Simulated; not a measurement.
# doublet SnSe+ at 6 levels

We compute a comparison of 6 runs (U-r2SCAN0/STO-3G, U-wB97X/STO-3G, UHSE06/STO-3G, UPBE0/STO-3G, USVWN5/STO-3G, UBCCD(T)/STO-3G) of doublet SnSe+. 

Program for the calculation: unnamed code.

53 further runs of the same task are left out: 14 that didn't finish, 39 set aside as unsound or not needed.

## Step 1: The molecule

SnSe+ has 2 atoms, charge +1, and is taken as a doublet. As SMILES of the parent species, `[Se][Sn]`. Geometry: a GFN2-xTB relaxation, a rough one for these elements and not checked as a minimum. That shape belongs to the parent species and isn't relaxed for this state.

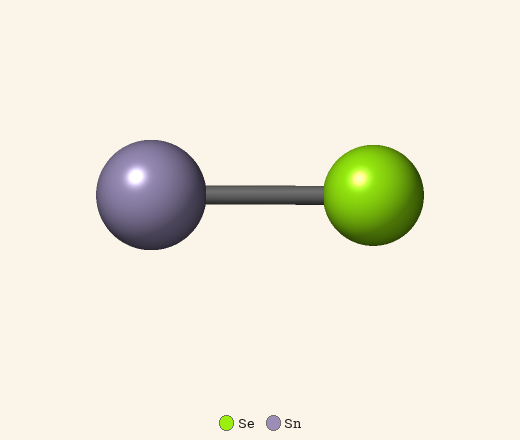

The structure, seen from a chosen angle (selenium green, tin purple).

## Step 2: The energy at U-r2SCAN0/STO-3G (run 1)

molecule.yaml

```yaml
crystal:
  periodic: [false, false, false]
  atoms:
    - {symbol: Se, position_ang: [0.000000, 0.000000, 0.000000]}
    - {symbol: Sn, position_ang: [0.000000, 0.000000, 2.338340]}
basis:
  gaussian:
    orbitals: STO-3G
total_charge: 1
magnetization:
  spin_polarized: true
  initial_magnetization: 1
hamiltonian:
  xc: {name: r2SCAN0}
accuracy: high
```

Run with:

```
$ dft run molecule.yaml --threads 1 --pin off --max-ram 2610MiB --events-out events.jsonl --progress --plain --runs-dir runs
```

Standard output:

```text
Warning: RAYON_NUM_THREADS=1 ignored (pool sized by the plan → 1); use --threads N
Functional definition: r2SCAN0
  name "r2SCAN0"
  parameter a = 0.25
  parameter k0 = 0.174
  parameter k1 = 0.065
  parameter a1 = 4.9479
  exchange = (1 - a)*r2scan_x(k0 = k0, k1 = k1, a1 = a1) + a*exact_x
  correlation = r2scan_c
711 factors; integrals over basis functions are off by at most 1.0e-8 eV
mean field evaluation 1: about -226945.7236 eV, gradient 2.2e1 eV
mean field evaluation 2: about -226879.7759 eV, gradient 6.4e1 eV
mean field evaluation 4: about -226954.2341 eV, gradient 1.3e0 eV
mean field evaluation 8: about -226954.2525 eV, gradient 1.0e-1 eV
mean field evaluation 16: about -226954.2754 eV, gradient 3.3e-4 eV
mean field evaluation 32: about -226954.2481 eV, gradient 8.3e-2 eV
mean field -226954.27535624 eV, -8340.4157842088 hartree, gradient 5.6e-8 eV, S^2 0.785022; 3 other end points of the search recorded, 0 dependent functions left out
reference -226954.27535675 eV, -8340.4157842274 hartree; 42, 41 occupied and 3, 4 virtual orbitals, 711 factors
Total energy: -226954.27535675 eV, -8340.4157842274 hartree
```

It took 34 s on 1 thread of Arm Neoverse V1, shared host; peak memory 0.34 GiB.

## Step 3: The energy at U-wB97X/STO-3G (run 2)

in.yaml

```yaml
crystal:
  periodic: [false, false, false]
  atoms:
    - {symbol: Se, position_ang: [0.000000, 0.000000, 0.000000]}
    - {symbol: Sn, position_ang: [0.000000, 0.000000, 2.338340]}
basis:
  gaussian:
    orbitals: STO-3G
total_charge: 1
magnetization:
  spin_polarized: true
  initial_magnetization: 1
hamiltonian:
  xc: {name: wB97X}
accuracy: high
```

Run with:

```
$ dft run in.yaml --threads 1 --pin off --max-ram 2610MiB --events-out events.jsonl --progress --plain --runs-dir runs
```

Standard output:

```text
Warning: RAYON_NUM_THREADS=1 ignored (pool sized by the plan → 1); use --threads N
Functional definition: wB97X
  name "wB97X"
  parameter omega = 0.3/bohr
  parameter cx = 0.157706
  parameter cx1 = 0.726479
  parameter cx2 = 1.04760
  parameter cx3 = -5.70635
  parameter cx4 = 13.2794
  parameter css1 = -4.33879
  parameter css2 = 18.2308
  parameter css3 = -31.7430
  parameter css4 = 17.2901
  parameter cos1 = 2.37031
  parameter cos2 = -11.3995
  parameter cos3 = 6.58405
  parameter cos4 = -3.78132
  exchange = spin_sum(e_x_unif_sr(omega)*poly(b97_u_x, 1 - cx, cx1, cx2, cx3, cx4)) + cx*exact_x_sr(omega)
      + exact_x_lr(omega)
  correlation = spin_sum(e_c_pw_same_spin*poly(b97_u_same, 1, css1, css2, css3, css4))
      + integral(e_c_pw_opposite_spin*poly(b97_u_opposite, 1, cos1, cos2, cos3, cos4))
711 factors; integrals over basis functions are off by at most 1.0e-8 eV
126 factors; integrals over basis functions are off by at most 1.4e-9 eV
mean field evaluation 1: about -226940.1090 eV, gradient 2.1e1 eV
mean field evaluation 2: about -226914.0563 eV, gradient 5.9e1 eV
mean field evaluation 4: about -226947.6420 eV, gradient 9.7e-1 eV
mean field evaluation 8: about -226947.6568 eV, gradient 6.0e-2 eV
mean field evaluation 16: about -226947.6577 eV, gradient 2.7e-4 eV
mean field evaluation 32: about -226947.8886 eV, gradient 1.5e-1 eV
mean field -226947.89161263 eV, -8340.1811859580 hartree, gradient 1.7e-8 eV, S^2 0.754602; 5 other end points of the search recorded, 0 dependent functions left out
reference -226947.89161125 eV, -8340.1811859075 hartree; 42, 41 occupied and 3, 4 virtual orbitals, 711 factors
Total energy: -226947.89161125 eV, -8340.1811859075 hartree
```

Wall time 88 s (1 thread of Arm Neoverse V1, shared host); peak memory 0.52 GiB.

Runs 3 to 5 aren't shown in full; the table further down has their settings and results.

## Step 4: A single-point energy at UBCCD(T)/STO-3G (run 6)

input.yaml

```yaml
crystal:
  periodic: [false, false, false]
  atoms:
    - {symbol: Se, position_ang: [0.000000, 0.000000, 0.000000]}
    - {symbol: Sn, position_ang: [0.000000, 0.000000, 2.338340]}
basis:
  gaussian:
    orbitals: STO-3G
total_charge: 1
magnetization:
  spin_polarized: true
  initial_magnetization: 1
correlation:
  method: bccd_t
  frozen_orbitals: {Se: 9, Sn: 18}
accuracy: high
scf:
  omitted_lower_state_checks: [cluster_reference, increment]
```

Run with:

```
$ dft run input.yaml --threads 1 --pin off --max-ram 2610MiB --events-out events.jsonl --progress --plain --runs-dir runs
```

Standard output:

```text
Warning: RAYON_NUM_THREADS=1 ignored (pool sized by the plan → 1); use --threads N
[... 23 lines left out ...]
27 core orbitals not correlated: weight in the atoms' cores, before any rotation towards them, 1.000 or more for the frozen orbitals, at most 0.000 for the correlated occupied ones
[... 50 lines left out ...]
Total energy: -226854.30498423 eV, -8336.7419407999 hartree
Checks for a lower state left out: cluster_reference, increment
```

Wall time 21 s (1 thread of Arm Neoverse V1, shared host); peak memory 0.17 GiB.

## Step 5: The series

| run | level | frozen core orbitals | energy (Eh) | ⟨S²⟩ | wall time |
| --- | --- | --- | --- | --- | --- |
| 1 | U-r2SCAN0/STO-3G | – | -8340.415784 | 0.785 | 34 s |
| 2 | U-wB97X/STO-3G | – | -8340.181186 | 0.755 | 88 s |
| 3 | UHSE06/STO-3G | – | -8339.505319 | 0.765 | 13 s |
| 4 | UPBE0/STO-3G | – | -8339.483333 | 0.767 | 6 s |
| 5 | USVWN5/STO-3G | – | -8330.614696 | 0.755 | 3.6 s |
| 6 | UBCCD(T)/STO-3G | 27 | -8336.741941 | 0.971 | 21 s |

## Step 6: Outcome

| quantity | value |
| --- | --- |
| run 6: total energy | -8336.74194 Eh |
| run 6: correlation energy (27 core orbitals frozen) | -53.2 mEh |
| run 6: (T) correction | -3.44 mEh |
| run 6: ⟨S²⟩ of the reference determinant | 0.971 |

Totals of different functionals can't be ranked against each other. In runs 1, 2, 3, 4, 5, 6 the basis is minimal, so the values are rough. In runs 1, 2, 3, 4, 5, 6 relativity is left out where basis or elements ask for it. Spin contamination of the reference: run 6 ⟨S²⟩ = 0.97. All runs together took 2.8 min, the longest 88 s.
